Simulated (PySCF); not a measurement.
# Geometry relaxation of CuCl

The run: geometry relaxation of CuCl, SMILES [Cl][Cu]. Method and program: PBE0-D3(BJ)/def2-SVP geometry optimisation, gas phase (PySCF 2.14.0).

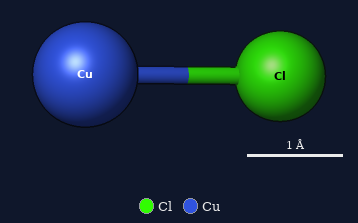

Fig. 1: The input geometry (ball-and-stick view, seen at an oblique angle). Sticks mark near contacts. Bond lengths as drawn: Cl–Cu 2.13 Å.

### Input file
```
{"job": {"xc": "PBE0", "basis": "def2-SVP", "d3": "d3bj", "grid": 1, "shake": 0.03, "kind": "geom"}, "charge": 0, "multiplicity": 1}
Cl     1.090190    -0.082510     0.006920
Cu    -1.040480    -0.005210    -0.029150
```

The first line tells a small driver script what to run in PySCF; the rest is the geometry in Å.

Run on 1 CPU thread, shared host.

Launch command:
```bash
OMP_NUM_THREADS=1 python <driver script> task.json out
```

### The program's output
```
step   0  E = -2099.96692099  max force = 0.011843
step   1  E = -2099.96737536  max force = 0.005587
step   2  E = -2099.96749197  max force = 0.000708
step   3  E = -2099.96749351  max force = 0.000036
optimisation converged
```

### Trajectory as extended XYZ (Å, eV, eV/Å), 4 frames, from step=0 to step=3
```
2
Properties=species:S:1:pos:R:3:forces:R:3 step=0 energy=-57143.01052
Cl    1.0902   -0.0825    0.0069   -0.6090   0.0220  -0.0099
Cu   -1.0405   -0.0052   -0.0291    0.6090  -0.0220   0.0099
2
Properties=species:S:1:pos:R:3:forces:R:3 step=1 energy=-57143.02288
Cl    1.0765   -0.0821    0.0069   -0.2873   0.0103  -0.0046
Cu   -1.0268   -0.0056   -0.0291    0.2873  -0.0103   0.0046
2
Properties=species:S:1:pos:R:3:forces:R:3 step=2 energy=-57143.02605
Cl    1.0644   -0.0817    0.0069    0.0364  -0.0013   0.0008
Cu   -1.0147   -0.0060   -0.0291   -0.0364   0.0013  -0.0008
2
Properties=species:S:1:pos:R:3:forces:R:3 step=3 energy=-57143.02610
Cl    1.0657   -0.0818    0.0070   -0.0018   0.0001   0.0002
Cu   -1.0160   -0.0060   -0.0292    0.0018  -0.0001  -0.0002
```

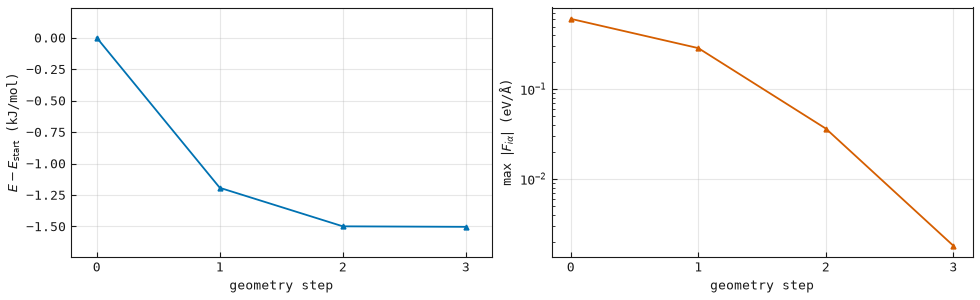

Fig. 2: Progress of the relaxation, step by step (steps are counted from 0).

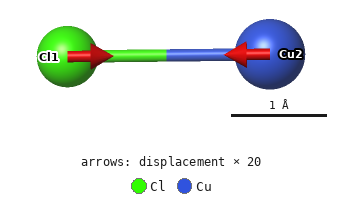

Fig. 3: The starting structure with the displacements as red arrows, magnified 20 times (ball-and-stick view, seen at a tilt). The two geometries are laid on each other by the best rigid fit. The largest moves after the best rigid fit, 0.024 Å, are those of Cl1 and Cu2. Largest moves by element: Cl 0.024 Å, Cu 0.024 Å. Among the contacts that change: Cl1–Cu2 2.132 → 2.083 Å. The energy falls by 1.50 kJ/mol in 3 geometry steps. The largest force component goes from 0.61 to 0.0018 eV/Å. (Atoms are counted from 1 in the order of the input.)

### Results in brief

| quantity | value |
| --- | --- |
| outcome | converged |
| total energy | −2099.967494 hartree |
| dipole moment | 5.33 D |
| point group | Cinfv |
| wall time | 3 s |
| peak memory | 0.24 GiB |

Hardware used: one thread of Arm Neoverse V1. The machine was shared with other jobs.
